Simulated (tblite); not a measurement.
## Frequency calculation, with input and output: C7H9B

The run: frequency calculation of C7H9B. Method and program: GFN2-xTB harmonic vibrations, gas phase (tblite 0.8.0).

It belongs to a series of runs on one base structure; here: H on C replaced by BH2.

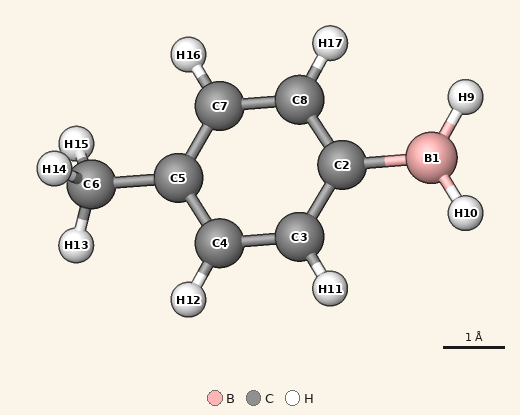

Fig. 1: The structure as given in the input (ball-and-stick view, seen at a tilt; atoms are numbered from 1 in the order of the input). Bond lengths as drawn: B–C 1.54 Å, B–H 1.17 Å, C–C 1.38 to 1.50 Å and C–H 1.08 to 1.09 Å.

Input
```
{"job": {"kind": "ir", "xc": "GFN2-xTB", "basis": "xTB"}, "charge": 0, "multiplicity": 1}
B     -3.122743     0.012511    -0.148410
C     -1.582841     0.006883    -0.078652
C     -0.825978     1.156215    -0.350721
C      0.552393     1.151114    -0.290303
C      1.245251    -0.006983     0.047241
C      2.739641    -0.009154     0.133838
C      0.513851    -1.157752     0.323134
C     -0.864361    -1.149087     0.260949
H     -3.724875    -0.964162     0.082106
H     -3.695518     0.993136    -0.430561
H     -1.339873     2.069143    -0.616351
H      1.106129     2.054335    -0.507703
H      3.170178     0.721868    -0.546888
H      3.051947     0.249670     1.146534
H      3.141687    -0.992504    -0.099808
H      1.037340    -2.066363     0.587545
H     -1.409227    -2.056838     0.478142
```

The first line tells a small driver script what to run in tblite; the rest is the geometry in Å.

Run as:
```bash
OMP_NUM_THREADS=1 python <driver script> task.json out
```

Log
```
mode    cm-1     km/mol
  1     -12.3      0.48
  2     112.2      0.05
  3     197.7      0.00
  4     263.8      0.19
  5     264.8      0.01
  6     361.1      0.18
  7     368.0      0.04
  8     447.2      1.71
  9     463.5      2.29
 10     608.6      0.02
 11     669.2      1.01
 12     742.3      2.54
 13     778.2     71.94
 14     831.0     14.13
 15     832.1    105.65
 16     854.3      6.07
 17     872.6      0.01
 18     922.3      0.50
 19     930.8      0.10
 20    1008.9      3.32
 21    1016.8      0.14
 22    1027.5     14.53
 23    1146.9      0.03
 24    1158.5      1.18
 25    1206.2     13.07
 26    1242.4     30.34
 27    1264.3    176.80
 28    1281.1      0.42
 29    1319.0      0.59
 30    1398.9      1.21
 31    1402.5      6.82
 32    1479.3      5.64
 33    1480.8      4.34
 34    1491.0      6.82
 35    1555.6      3.06
 36    1599.7    107.62
 37    2632.0    184.01
 38    2661.8    138.61
 39    2993.7     24.70
 40    3035.4     18.34
 41    3036.2     24.10
 42    3062.2     20.14
 43    3063.6     35.88
 44    3077.1    117.17
 45    3078.9      1.65
```

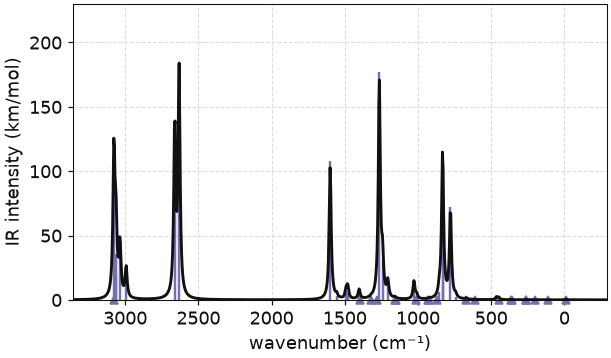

Fig. 2: Harmonic infrared spectrum, unscaled: sticks (degenerate modes added up, dark ones marked on the axis) with a Lorentzian envelope of 16 cm⁻¹ full width, scaled to the tallest stick; imaginary modes are drawn at negative wavenumbers. 45 modes from 12i to 3079 cm⁻¹, 1 imaginary beyond 8i (12i cm⁻¹): not a clean minimum; so soft a mode can be a shallow saddle, an incomplete relaxation or noise of the force constants. The strongest line is at 2632 cm⁻¹ (184 km/mol).

Key numbers

```csv
quantity,value
outcome,converged
total energy,−565.6230 eV
zero-point energy,84.6870 kcal/mol
hardware,"1 CPU thread, shared host"
peak memory,0.18 GiB
```

Run time: the GFN2-xTB harmonic vibrations run behind this (17 atoms in its input) took 0.38 s (wall time) on one thread of Arm Neoverse V2. The machine was shared with other jobs, which can slow a run.
